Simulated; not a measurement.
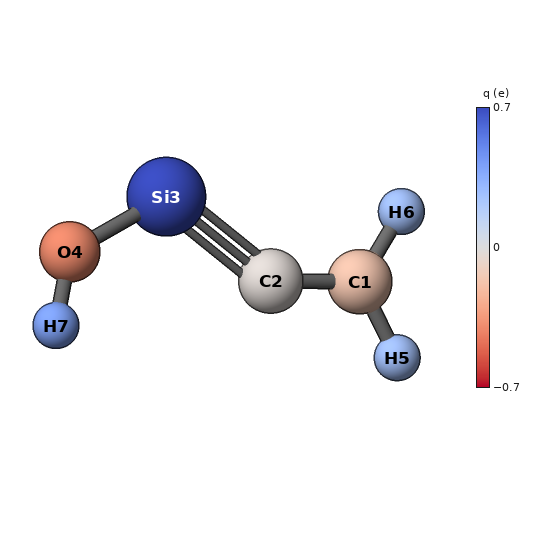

Atoms are coloured by their Mulliken charges. Charge +1, singlet. The geometry was computed by an optimisation with PBE0-D4/def2-TZVP. No frequency run is at hand to confirm it as a minimum. Level of theory: RKS PBE0-D4/def2-TZVP.

Which atom carries the highest charge (most positive or least negative)?

Si3 (0.69 e).

And the lowest?

O4 (−0.39 e).

List the Mulliken charges.

```json
{"atom": "C1", "value (e)": "−0.16"}
{"atom": "C2", "value (e)": "−0.03"}
{"atom": "Si3", "value (e)": "0.69"}
{"atom": "O4", "value (e)": "−0.39"}
{"atom": "H5", "value (e)": "0.25"}
{"atom": "H6", "value (e)": "0.25"}
{"atom": "H7", "value (e)": "0.39"}
```

Mulliken values depend strongly on the basis set and can even reverse the polarity of a bond.

Timing: the PBE0-D4/def2-TZVP relaxation behind this (7 atoms in its input) took 44 s of wall time on 2 threads of Arm Neoverse V1. The host was shared, and the program was a development build.
